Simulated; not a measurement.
# Se: which structure wins at one pressure

Which of bcc, hcp, sc, beta tin, A7 has the lowest enthalpy for Se at one common pressure? Methods of the runs shown: PAW.

Computed with an electronic-structure code (DFT, PBE, PAW with the program's default frozen-core files, scalar-relativistic, unless a step's input says otherwise).

## Step 1: The system as given

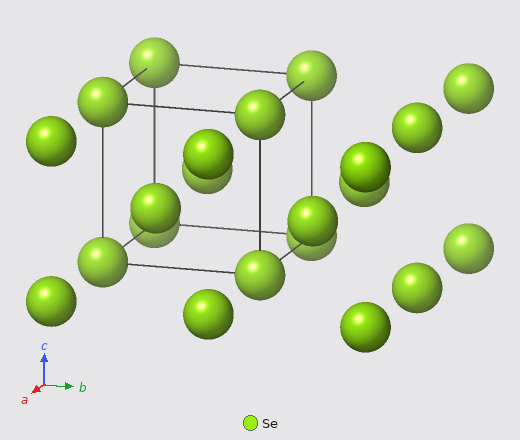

The starting structure, seen slightly off an axis (selenium green). 2×2×1 cells are drawn. Atoms on the faces are drawn again on the opposite ones. The cell drawn here is the conventional one.

Structure file:

```
CELL_PARAMETERS angstrom
-1.73801 1.73801 1.73801
1.73801 -1.73801 1.73801
1.73801 1.73801 -1.73801
ATOMIC_POSITIONS crystal
Se 0.00000 0.00000 0.00000
```

## Step 2: Cell relaxed at zero pressure, PAW

File input.yaml:

```yaml
crystal:
  lattice:
    - [-1.7380133224, 1.7380133224, 1.7380133224]
    - [1.7380133224, -1.7380133224, 1.7380133224]
    - [1.7380133224, 1.7380133224, -1.7380133224]
  atoms:
    - { symbol: Se, position: [0.0, 0.0, 0.0] }
kpoints:
  mp_grid: { grid: [16, 16, 16] }
scf:
  occupations: { method: fermi_dirac, width: 0.1 }
hamiltonian:
  xc: pbe
  pseudopotentials: { kind: paw }
output:
  forces: true
  stress: true
relax:
  f_tol: 0.005
  max_steps: 40
  cell: {}
```

Run with:

```bash
$ dft run input.yaml --threads 1 --pin off --max-ram 3584MiB --backend cpu --events-out ev --progress --plain --runs-dir out
```

Standard output:

```text
Engine: dft
Pseudopotentials: kind: paw
Pseudopotential: Se, paw, valence charge 16, recommended cutoff 420 eV (normal)
Functional definition: PBE
  parameter kappa = 0.804
  parameter beta = 0.06672455060314922
  exchange = pbe_x(kappa = kappa, mu = beta*pi^2/3)
  correlation = pbe_c(beta = beta)
Crystal: 1 atoms, lattice volume = 21.000 Å³
Basis set: ecut = 420 eV, 381 PW (Γ), exchange–correlation on 48×48×48 points (8 copies of the dense FFT grid, shifted against one another)
Bands: 12, of which v1, the nominal top of the filled ones, is band 8 counted from 1 (7 counted from 0)
Symmetry: 48 space group operations
Space group: Im-3m (ITA 229), of the structure as read, at distance tolerance 2.8e-5 Å
k-points: 145 of 4096
Non-local potential: Se, projectors of the file, l = 0: 2, l = 1: 2, l = 2: 3, l = 3: 1
PAW form: soft (Blöchl's): semilocal exchange-correlation on the pseudo side does not see the compensation charge
PAW one-centre angular grid: Se, 590 points (default); XC on 64 Gauss nodes
Initial density: superposition of atomic densities (neutral atoms: chi_scale 0, normalization atom), corrected by the library's trained network
Initial wavefunctions: pseudopotential atomic-orbital guess
Functional: x = pbe(κ = 0.804, μ = 0.2195149727645171), c = pbe(β = 0.06672455060314922)
SCF iter   1: F=—  HF=-5468.493151 eV  |F-HF|=—  |Δ(HF+E_count)|=         —  Δρ=1.22e-3  dr2=1.27e-4  ethr=1.77e-3  ⟨swp⟩=5.1  Hψ=10282  notcnv=0
preconditioner: auto → Kerker (q_TF=auto, 2.607 Å⁻¹)  [metal: Δε(μ)=0.013 eV  Ē_g=14.773 eV  σ=0.100 eV  W_gap=0.03  n_scr=12 (ndim 8)  ℏωp=19.8 eV  f_vac=0.000  D(μ)=1.03/eV (n_scr^D=12)]
SCF iter   2: F=—  HF=-5468.493340 eV  |F-HF|=—  |Δ(HF+E_count)|=   1.90e-4  Δρ=6.53e-4  dr2=2.31e-5  ethr=7.93e-7  ⟨swp⟩=2.3  Hψ=4036  notcnv=0
SCF iter   3: F=—  HF=-5468.493435 eV  |F-HF|=—  |Δ(HF+E_count)|=   9.52e-5  Δρ=2.54e-4  dr2=5.25e-6  ethr=1.44e-7  ⟨swp⟩=2.0  Hψ=2914  notcnv=0
SCF iter   4: F=—  HF=-5468.493447 eV  |F-HF|=—  |Δ(HF+E_count)|=   1.12e-5  Δρ=7.06e-5  dr2=6.38e-7  ethr=3.28e-8  ⟨swp⟩=3.0  Hψ=3005  notcnv=0
iter 5 did not close the SCF: its close was put off for the readings that it lacked (scf_convergence_deferred on its scf_iter line)
SCF iter   5: F=-5468.493447 eV  HF=-5468.493447 eV  |F-HF|=3.83e-8  |Δ(HF+E_count)|=   1.74e-7  Δρ=1.75e-5  dr2=5.62e-8  ethr=3.98e-9  ⟨swp⟩=2.0  Hψ=2913  notcnv=0
SCF iter   6: F=-5468.493447 eV  HF=-5468.493447 eV  |F-HF|=1.01e-8  |Δ(HF+E_count)|=   8.87e-9  Δρ=6.38e-6  dr2=1.03e-8  ethr=3.51e-10  ⟨swp⟩=2.3  Hψ=5913  notcnv=0
SCF 1 converged in 6 iterations: F = -5468.493447 eV  dr2 = 1.03e-8
relax step   1: F+E_penalty+E_count = -5468.49344672 eV  Δ(F+E_penalty+E_count) = +0.000e0 eV  max|allowed force component| = 0.000e0 eV/Å  Δτ_max = 0.0000 Å  P = -1.876 GPa  Ω = 21.000 Å³  (6 SCF iters, dr2 threshold 1.00e-7 eV, accepted)
Crystal: 1 atoms, lattice volume = 20.214 Å³
Initial density: handed on by an earlier stage of this run
Initial wavefunctions: those handed on with the density
iter 1 solved again at ethr=5.05e-7 eV; its pass at ethr=3.10e-3 eV (dr2=8.08e-5 eV) is discarded
SCF iter   1: F=—  HF=-5468.496633 eV  |F-HF|=—  |Δ(HF+E_count)|=         —  Δρ=6.33e-4  dr2=7.98e-5  ethr=5.05e-7  ⟨swp⟩=2.0  Hψ=13010  notcnv=0
preconditioner: auto → Kerker (q_TF=auto, 2.624 Å⁻¹)  [metal: Δε(μ)=0.018 eV  Ē_g=15.014 eV  σ=0.100 eV  W_gap=0.04  n_scr=12 (ndim 8)  ℏωp=20.2 eV  f_vac=0.000  D(μ)=0.98/eV (n_scr^D=12)]
SCF iter   2: F=—  HF=-5468.496630 eV  |F-HF|=—  |Δ(HF+E_count)|=   2.88e-6  Δρ=4.13e-4  dr2=3.45e-5  ethr=4.99e-7  ⟨swp⟩=2.0  Hψ=2891  notcnv=0
SCF iter   3: F=—  HF=-5468.496634 eV  |F-HF|=—  |Δ(HF+E_count)|=   3.84e-6  Δρ=1.53e-4  dr2=5.36e-6  ethr=2.16e-7  ⟨swp⟩=1.0  Hψ=1740  notcnv=0
SCF iter   4: F=—  HF=-5468.496633 eV  |F-HF|=—  |Δ(HF+E_count)|=   5.25e-7  Δρ=3.61e-5  dr2=1.43e-7  ethr=3.35e-8  ⟨swp⟩=2.8  Hψ=2914  notcnv=0
SCF iter   5: F=-5468.496633 eV  HF=-5468.496633 eV  |F-HF|=2.08e-9  |Δ(HF+E_count)|=   1.81e-7  Δρ=3.19e-6  dr2=9.39e-10  ethr=6.25e-10  ⟨swp⟩=4.0  Hψ=5186  notcnv=0
SCF 2 converged in 5 iterations: F = -5468.496633 eV  dr2 = 9.39e-10
relax step   2: F+E_penalty+E_count = -5468.49663349 eV  Δ(F+E_penalty+E_count) = -3.187e-3 eV  max|allowed force component| = 0.000e0 eV/Å  Δτ_max = 0.0000 Å  P = +0.690 GPa  Ω = 20.214 Å³  energy of the carried Pulay correction = +5.046e-5 eV  (5 SCF iters, dr2 threshold 1.00e-7 eV, accepted)
Crystal: 1 atoms, lattice volume = 20.420 Å³
iter 1 solved again at ethr=3.98e-8 eV; its pass at ethr=3.10e-3 eV (dr2=6.36e-6 eV) is discarded
SCF iter   1: F=—  HF=-5468.497035 eV  |F-HF|=—  |Δ(HF+E_count)|=         —  Δρ=1.71e-4  dr2=5.89e-6  ethr=3.98e-8  ⟨swp⟩=2.6  Hψ=12992  notcnv=0
preconditioner: auto → Kerker (q_TF=auto, 2.620 Å⁻¹)  [metal: Δε(μ)=0.011 eV  Ē_g=14.947 eV  σ=0.100 eV  W_gap=0.03  n_scr=12 (ndim 8)  ℏωp=20.1 eV  f_vac=0.000  D(μ)=0.99/eV (n_scr^D=12)]
SCF iter   2: F=—  HF=-5468.497035 eV  |F-HF|=—  |Δ(HF+E_count)|=   2.28e-7  Δρ=1.12e-4  dr2=2.56e-6  ethr=3.68e-8  ⟨swp⟩=2.0  Hψ=2890  notcnv=0
SCF iter   3: F=—  HF=-5468.497035 eV  |F-HF|=—  |Δ(HF+E_count)|=   2.97e-7  Δρ=4.03e-5  dr2=3.81e-7  ethr=1.60e-8  ⟨swp⟩=1.0  Hψ=1740  notcnv=0
SCF iter   4: F=-5468.497035 eV  HF=-5468.497035 eV  |F-HF|=1.22e-8  |Δ(HF+E_count)|=   3.45e-8  Δρ=9.84e-6  dr2=1.05e-8  ethr=6.25e-10  ⟨swp⟩=4.0  Hψ=5663  notcnv=0
SCF 3 converged in 4 iterations: F = -5468.497035 eV  dr2 = 1.05e-8
relax step   3: F+E_penalty+E_count = -5468.49703513 eV  Δ(F+E_penalty+E_count) = -4.016e-4 eV  max|allowed force component| = 0.000e0 eV/Å  Δτ_max = 0.0000 Å  P = -0.036 GPa  Ω = 20.420 Å³  energy of the carried Pulay correction = +3.696e-5 eV  (4 SCF iters, dr2 threshold 1.00e-7 eV, accepted)
Basis set: ecut = 420 eV, 381 PW (Γ), exchange–correlation on 40×40×40 points (8 copies of the dense FFT grid, shifted against one another)
Initial wavefunctions: pseudopotential atomic-orbital guess (no wavefunctions were taken with the density)
iter 1 solved again at ethr=7.37e-8 eV; its pass at ethr=3.10e-3 eV (dr2=1.18e-5 eV) is discarded
SCF iter   1: F=—  HF=-5468.497002 eV  |F-HF|=—  |Δ(HF+E_count)|=         —  Δρ=1.59e-5  dr2=1.76e-8  ethr=7.37e-8  ⟨swp⟩=2.4  Hψ=14427  notcnv=0
preconditioner: auto → Kerker (q_TF=auto, 2.620 Å⁻¹)  [metal: Δε(μ)=0.010 eV  Ē_g=14.948 eV  σ=0.100 eV  W_gap=0.03  n_scr=12 (ndim 8)  ℏωp=20.1 eV  f_vac=0.000  D(μ)=0.99/eV (n_scr^D=12)]
SCF iter   2: F=—  HF=-5468.496997 eV  |F-HF|=—  |Δ(HF+E_count)|=   5.47e-6  Δρ=1.04e-5  dr2=1.19e-8  ethr=1.10e-10  ⟨swp⟩=2.0  Hψ=2917  notcnv=0
SCF iter   3: F=—  HF=-5468.496997 eV  |F-HF|=—  |Δ(HF+E_count)|=   7.25e-9  Δρ=5.01e-6  dr2=3.54e-9  ethr=7.42e-11  ⟨swp⟩=1.8  Hψ=2123  notcnv=0
SCF iter   4: F=—  HF=-5468.496997 eV  |F-HF|=—  |Δ(HF+E_count)|=   1.28e-9  Δρ=7.31e-7  dr2=8.30e-11  ethr=2.21e-11  ⟨swp⟩=2.1  Hψ=2300  notcnv=0
SCF iter   5: F=-5468.496997 eV  HF=-5468.496997 eV  |F-HF|=3.64e-12  |Δ(HF+E_count)|=  5.55e-11  Δρ=1.07e-7  dr2=1.27e-12  ethr=1.00e-12  ⟨swp⟩=3.7  Hψ=7513  notcnv=0
SCF 4 converged in 5 iterations: F = -5468.496997 eV  dr2 = 1.27e-12
relax step   4: F+E_penalty+E_count = -5468.49699689 eV  Δ(F+E_penalty+E_count) = +3.825e-5 eV  max|allowed force component| = 0.000e0 eV/Å  Δτ_max = 0.0000 Å  P = -0.034 GPa  Ω = 20.420 Å³  stress off target by 3.43e-2 GPa  SCF on the basis re-selected at this cell (its energy is not comparable with the rows above)  (5 SCF iters)
basis re-selected at this cell: Δ(F+E_penalty+E_count) = +3.825e-5 eV, ΔP = +0.001 GPa vs the last step (what re-selecting the basis moved, of the pressure what is left beyond the Pulay correction that the steps carried, after the strain that the cell walked since its last selection, with what the two solves' SCF thresholds leave and, on support functions, any second-order correction that the steps lacked; it is no measure of the basis error at this ecutwfc). The dense FFT grid was sized anew with the basis: this SCF ran on 20×20×20 points, the steps before it on 24×24×24, so part of this shift can come from that change (see relax.cell in the input reference). This SCF's stress stands 3.43e-2 GPa from its target on what of the cell is left free (relax.cell.stress_tol is 5.00e-2 GPa) and its largest allowed force component is 0.00e0 eV/Å (relax.f_tol is 5.00e-3 eV/Å): within both
SCF converged after 5 iterations
Free energy (F): -5468.496997 eV
Harris-Foulkes:  -5468.496997 eV  (|F-HF|=3.64e-12)
Internal energy: -5468.466128 eV  (E = F + TS)
E sigma→0 (E₀):  -5468.481562 eV
Entropy (-TS):   -0.030869 eV (-30.869 meV/atom)
Fermi energy:    11.097970 eV
--- Per-component energies (eV) ---
  E_band       = -345.003426
  E_kinetic    = 116.522400
  E_local      = -2067.813559  (includes V_loc(G=0)·N_el)
  E_nonlocal   = -593.943369
  E_hartree    = 1040.351722
  E_xc         = -103.378487
  E_vxc        = -97.124743  (∫ρ·V_xc dr)
  E_paw        = -1912.394069  (= ΣΔE_a)
  E_vpaw       = 216.653004  (= ΣTr[D̂ρ^β])
  E_aug_tail   = -0.000589  (compensation charges beyond the density's cutoff)
  E_ewald      = -1947.810176
  E_smearing   = -0.030869  (= −TS)
  E_closure    = -0.000000  (closes the sum)
  Σ components = -5468.496997   (vs F -5468.496997, Δ=0.00e0)
--- Forces (eV/Å), atoms counted from 1 ---
  atom   1  Se     0.00000000    -0.00000000     0.00000000
  max |Σ_I F_I| component: 3.53e-31 eV/Å
--- Stress (GPa, compression-positive) ---
       -0.034333       0.000000      -0.000000
        0.000000      -0.034333       0.000000
        0.000000      -0.000000      -0.034333
  P = ⅓ Tr σ = -0.0343 GPa (-0.343 kbar)
--- Relaxed structure (3 steps of the walk, 3 accepted, 1 SCFs on fresh bases) ---
  F+E_penalty+E_count = -5468.49699689 eV   max|allowed force component| = 0.000e0 eV/Å   (the final SCF, on the basis selected at the relaxed cell)
  cell:  # Å, volume = 20.4195 Å³
    - [-1.7218489849351124, 1.7218489849351124, 1.7218489849351124]
    - [1.7218489849351124, -1.7218489849351124, 1.7218489849351124]
    - [1.7218489849351124, 1.7218489849351124, -1.7218489849351124]
  atoms:
    - { symbol: Se, position: [0.0, 0.0, 0.0] }
```

Run time: 4.1 s. Hardware: 1 thread of Intel Xeon 6975P-C (Granite Rapids), shared host; peak memory 0.39 GiB.

Step by step:

```
step  energy from step 1 (eV/cell)  largest force component (eV/Å)  pressure (GPa)  volume (Å³)
   1                        0.0000                          0.0000           -1.88        21.00
   2                       -0.0032                          0.0000            0.69        20.21
   3                       -0.0036                          0.0000           -0.04        20.42
   4                       -0.0036                          0.0000           -0.03        20.42
```

Step 1 is the start. Step 4 repeats the geometry before on a plane-wave basis chosen anew for that cell, so the energy can jump there without any move; the table keeps such jumps.

| input's cell | before | after | change |
| --- | --- | --- | --- |
| a (Å) | 3.010 | 2.982 | -0.9 % |
| b (Å) | 3.010 | 2.982 | -0.9 % |
| c (Å) | 3.010 | 2.982 | -0.9 % |
| volume (Å³/atom) | 21.00 | 20.42 | -2.8 % |

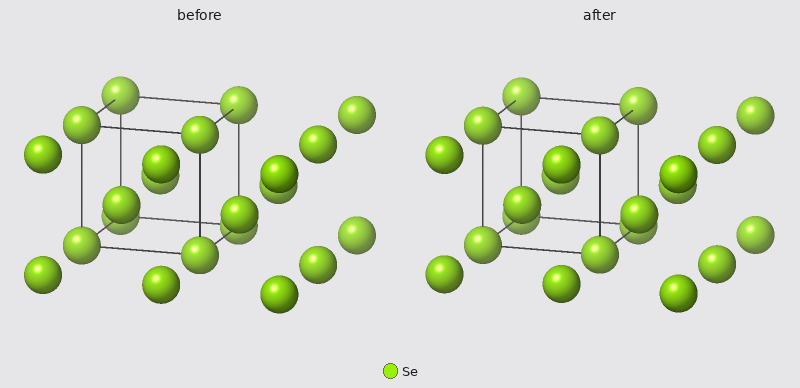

Start (left) and end (right) at the same scale.

## Step 3: Volume scaled by 0.978, to set the pressure, PAW

File input.yaml:

```yaml
crystal:
  lattice:
    - [-1.7091283466, 1.7091283466, 1.7091283466]
    - [1.7091283466, -1.7091283466, 1.7091283466]
    - [1.7091283466, 1.7091283466, -1.7091283466]
  atoms:
    - { symbol: Se, position: [0.0, 0.0, 0.0] }
kpoints:
  mp_grid: { grid: [16, 16, 16] }
scf:
  occupations: { method: fermi_dirac, width: 0.1 }
hamiltonian:
  xc: pbe
  pseudopotentials: { kind: paw }
output:
  forces: true
  stress: true
  eigenvalues: true
```

Run with:

```bash
$ dft run input.yaml --threads 1 --pin off --max-ram 3584MiB --backend cpu --events-out ev --progress --plain --runs-dir out
```

Standard output, cut to the lines that bear on the results:

```text
[...]
[... 3 set-up lines as earlier in the session ...]
[...]
Crystal: 1 atoms, lattice volume = 19.970 Å³
Basis set: ecut = 420 eV, 381 PW (Γ), exchange–correlation on 40×40×40 points (8 copies of the dense FFT grid, shifted against one another)
Bands: 12, of which v1, the nominal top of the filled ones, is band 8 counted from 1 (7 counted from 0)
[...]
  atom   1  Se     0.00000000    -0.00000000     0.00000000
[...]
--- Stress (GPa, compression-positive) ---
        1.607553       0.000000       0.000000
       -0.000000       1.607553      -0.000000
       -0.000000       0.000000       1.607553
  P = ⅓ Tr σ = 1.6076 GPa (16.076 kbar)
--- Band table (eV; the first three rows and the last of 145) ---
  k-point 0: bands = ["-36.9702", "-36.9702", "-36.9702", "-36.9618", "-36.9618", "-4.7953", "14.5354", "14.5354", "14.5354", "22.8594", "24.0297", "24.0297"]
[...]
```

Wall time 1.7 s (1 thread of Intel Xeon 6975P-C (Granite Rapids), shared host); peak memory 0.36 GiB.

Result: pressure 1.61 GPa; no gap.

## Step 4: Bcc relaxed under pressure, PAW

input.yaml, as its differences from that of step 3:

```diff
@@ -18 +18,5 @@
   eigenvalues: true
+relax:
+  f_tol: 0.005
+  max_steps: 40
+  cell: { p_target: 1.6, stress_tol: 0.03 }
```

Run with:

```bash
$ dft run input.yaml --threads 1 --pin off --max-ram 3584MiB --backend cpu --events-out ev --progress --plain --runs-dir out
```

Standard output:

```text
[... 8 set-up lines as earlier in the session ...]
Crystal: 1 atoms, lattice volume = 19.970 Å³
Basis set: ecut = 420 eV, 381 PW (Γ), exchange–correlation on 40×40×40 points (8 copies of the dense FFT grid, shifted against one another)
Bands: 12, of which v1, the nominal top of the filled ones, is band 8 counted from 1 (7 counted from 0)
[... 1 set-up line as earlier in the session ...]
Space group: Im-3m (ITA 229), of the structure as read, at distance tolerance 2.7e-5 Å
k-points: 145 of 4096
[... 6 set-up lines as earlier in the session ...]
SCF iter   1: F=—  HF=-5468.494551 eV  |F-HF|=—  |Δ(HF+E_count)|=         —  Δρ=1.27e-3  dr2=9.92e-5  ethr=1.77e-3  ⟨swp⟩=5.2  Hψ=10287  notcnv=0
preconditioner: auto → Kerker (q_TF=auto, 2.629 Å⁻¹)  [metal: Δε(μ)=0.022 eV  Ē_g=15.092 eV  σ=0.100 eV  W_gap=0.06  n_scr=12 (ndim 8)  ℏωp=20.4 eV  f_vac=0.000  D(μ)=0.96/eV (n_scr^D=12)]
SCF iter   2: F=—  HF=-5468.494716 eV  |F-HF|=—  |Δ(HF+E_count)|=   1.65e-4  Δρ=7.22e-4  dr2=2.55e-5  ethr=6.20e-7  ⟨swp⟩=2.4  Hψ=4076  notcnv=0
SCF iter   3: F=—  HF=-5468.494833 eV  |F-HF|=—  |Δ(HF+E_count)|=   1.17e-4  Δρ=2.14e-4  dr2=3.49e-6  ethr=1.59e-7  ⟨swp⟩=2.0  Hψ=2912  notcnv=0
SCF iter   4: F=—  HF=-5468.494837 eV  |F-HF|=—  |Δ(HF+E_count)|=   3.93e-6  Δρ=6.82e-5  dr2=4.19e-7  ethr=2.18e-8  ⟨swp⟩=2.0  Hψ=2907  notcnv=0
iter 5 did not close the SCF: its close was put off for the readings that it lacked (scf_convergence_deferred on its scf_iter line)
SCF iter   5: F=-5468.494837 eV  HF=-5468.494837 eV  |F-HF|=9.38e-9  |Δ(HF+E_count)|=   3.10e-7  Δρ=1.68e-5  dr2=3.13e-8  ethr=2.62e-9  ⟨swp⟩=2.0  Hψ=2910  notcnv=0
SCF iter   6: F=-5468.494837 eV  HF=-5468.494837 eV  |F-HF|=4.05e-9  |Δ(HF+E_count)|=   6.25e-9  Δρ=4.47e-6  dr2=4.01e-9  ethr=1.96e-10  ⟨swp⟩=2.1  Hψ=5748  notcnv=0
the search or the solves at the SCF's close seem to have found levels that the self-consistency loop had missed (the run counts 1). By its estimate they hold under 1e-12 electrons; where the run keeps them, the occupations were computed again with them
SCF 1 converged in 6 iterations: F = -5468.494837 eV  dr2 = 4.01e-9
relax step   1: F+E_penalty+E_count = -5468.49483738 eV  Δ(F+E_penalty+E_count) = +0.000e0 eV  max|allowed force component| = 0.000e0 eV/Å  Δτ_max = 0.0000 Å  P = +1.608 GPa  Ω = 19.970 Å³  (6 SCF iters, dr2 threshold 1.00e-7 eV, accepted)
[... 2 set-up lines as earlier in the session ...]
iter 1 solved again at ethr=7.06e-8 eV; its pass at ethr=3.10e-3 eV (dr2=1.13e-5 eV) is discarded
SCF iter   1: F=—  HF=-5468.494842 eV  |F-HF|=—  |Δ(HF+E_count)|=         —  Δρ=4.53e-6  dr2=4.08e-9  ethr=7.06e-8  ⟨swp⟩=2.4  Hψ=14401  notcnv=0
preconditioner: auto → Kerker (q_TF=auto, 2.629 Å⁻¹)  [metal: Δε(μ)=0.023 eV  Ē_g=15.091 eV  σ=0.100 eV  W_gap=0.06  n_scr=12 (ndim 8)  ℏωp=20.4 eV  f_vac=0.000  D(μ)=0.96/eV (n_scr^D=12)]
SCF iter   2: F=—  HF=-5468.494837 eV  |F-HF|=—  |Δ(HF+E_count)|=   4.81e-6  Δρ=2.41e-6  dr2=1.24e-9  ethr=2.55e-11  ⟨swp⟩=2.0  Hψ=2935  notcnv=0
SCF iter   3: F=—  HF=-5468.494837 eV  |F-HF|=—  |Δ(HF+E_count)|=  3.55e-10  Δρ=1.30e-6  dr2=4.04e-10  ethr=7.76e-12  ⟨swp⟩=1.0  Hψ=1740  notcnv=0
SCF iter   4: F=—  HF=-5468.494837 eV  |F-HF|=—  |Δ(HF+E_count)|=  1.86e-10  Δρ=2.04e-7  dr2=4.45e-12  ethr=2.52e-12  ⟨swp⟩=2.0  Hψ=2168  notcnv=0
SCF iter   5: F=-5468.494837 eV  HF=-5468.494837 eV  |F-HF|=1.82e-12  |Δ(HF+E_count)|=  3.64e-12  Δρ=3.06e-8  dr2=1.19e-13  ethr=1.00e-12  ⟨swp⟩=4.4  Hψ=6085  notcnv=0
SCF 2 converged in 5 iterations: F = -5468.494837 eV  dr2 = 1.19e-13
relax step   2: F+E_penalty+E_count = -5468.49483738 eV  Δ(F+E_penalty+E_count) = -1.783e-9 eV  max|allowed force component| = 0.000e0 eV/Å  Δτ_max = 0.0000 Å  P = +1.608 GPa  Ω = 19.970 Å³  stress off target by 7.70e-3 GPa  SCF on the basis re-selected at this cell (its energy is not comparable with the rows above)  (5 SCF iters)
basis re-selected at this cell: Δ(F+E_penalty+E_count) = -1.783e-9 eV, ΔP = +0.000 GPa vs the last step (what re-selecting the basis moved, of the pressure what is left beyond the Pulay correction that the steps carried, after the strain that the cell walked since its last selection, with what the two solves' SCF thresholds leave and, on support functions, any second-order correction that the steps lacked; it is no measure of the basis error at this ecutwfc). This SCF's stress stands 7.70e-3 GPa from its target on what of the cell is left free (relax.cell.stress_tol is 3.00e-2 GPa) and its largest allowed force component is 0.00e0 eV/Å (relax.f_tol is 5.00e-3 eV/Å): within both
SCF converged after 5 iterations
Free energy (F): -5468.494837 eV
Harris-Foulkes:  -5468.494837 eV  (|F-HF|=1.82e-12)
Internal energy: -5468.464824 eV  (E = F + TS)
E sigma→0 (E₀):  -5468.479831 eV
Entropy (-TS):   -0.030014 eV (-30.014 meV/atom)
Fermi energy:    11.503742 eV
--- Per-component energies (eV) ---
  E_band       = -339.399326
  E_kinetic    = 116.869763
  E_local      = -2044.651725  (includes V_loc(G=0)·N_el)
  E_nonlocal   = -593.936119
  E_hartree    = 1031.501019
  E_xc         = -103.563228
  E_vxc        = -97.374146  (∫ρ·V_xc dr)
  E_paw        = -1912.376662  (= ΣΔE_a)
  E_vpaw       = 216.691468  (= ΣTr[D̂ρ^β])
  E_aug_tail   = -0.000606  (compensation charges beyond the density's cutoff)
  E_ewald      = -1962.307267
  E_smearing   = -0.030014  (= −TS)
  E_closure    = 0.000000  (closes the sum)
  Σ components = -5468.494837   (vs F -5468.494837, Δ=0.00e0)
--- Forces (eV/Å), atoms counted from 1 ---
  atom   1  Se     0.00000000    -0.00000000     0.00000000
  max |Σ_I F_I| component: 5.92e-31 eV/Å
--- Stress (GPa, compression-positive) ---
        1.607704      -0.000000       0.000000
       -0.000000       1.607704       0.000000
        0.000000      -0.000000       1.607704
  P = ⅓ Tr σ = 1.6077 GPa (16.077 kbar)
--- Band table (eV; the first three rows and the last of 145) ---
  k-point 0: bands = ["-36.9699", "-36.9699", "-36.9699", "-36.9615", "-36.9615", "-4.7953", "14.5355", "14.5355", "14.5355", "22.8595", "24.0297", "24.0297"]
  k-point 1: bands = ["-36.9700", "-36.9697", "-36.9693", "-36.9617", "-36.9616", "-4.7115", "14.0002", "14.3568", "14.5038", "23.1320", "23.6540", "23.9653"]
  k-point 2: bands = ["-36.9703", "-36.9689", "-36.9673", "-36.9620", "-36.9617", "-4.4622", "12.6884", "13.8989", "14.4123", "22.4961", "22.8573", "24.7551"]
  k-point 144: bands = ["-36.9708", "-36.9708", "-36.9537", "-36.9537", "-36.9537", "1.1667", "8.1956", "8.1956", "8.1956", "15.5130", "15.5130", "34.7870"]
--- Relaxed structure (1 steps of the walk, 1 accepted, 1 SCFs on fresh bases) ---
  F+E_penalty+E_count = -5468.49483738 eV   max|allowed force component| = 0.000e0 eV/Å   (the final SCF, on the basis selected at the relaxed cell)
  cell:  # Å, volume = 19.9703 Å³
    - [-1.7091283466, 1.7091283466, 1.7091283466]
    - [1.7091283466, -1.7091283466, 1.7091283466]
    - [1.7091283466, 1.7091283466, -1.7091283466]
  atoms:
    - { symbol: Se, position: [0.0, 0.0, 0.0] }
```

It took 2.7 s on 1 thread of Intel Xeon 6975P-C (Granite Rapids), shared host; peak memory 0.38 GiB.

Relaxation path:

```
step  energy from step 1 (eV/cell)  largest force component (eV/Å)  pressure (GPa)  volume (Å³)
   1                        0.0000                          0.0000            1.61        19.97
   2                        0.0000                          0.0000            1.61        19.97
```

Step 1 is the start. Step 2 repeats the geometry before on a plane-wave basis chosen anew for that cell, so the energy can jump there without any move; the table keeps such jumps.

| input's cell | before | after | change |
| --- | --- | --- | --- |
| a (Å) | 2.960 | 2.960 | +0.0 % |
| b (Å) | 2.960 | 2.960 | +0.0 % |
| c (Å) | 2.960 | 2.960 | +0.0 % |
| volume (Å³/atom) | 19.97 | 19.97 | +0.0 % |

This run gives: pressure 1.61 GPa; no gap.

(Continued in part 2 of 4.)
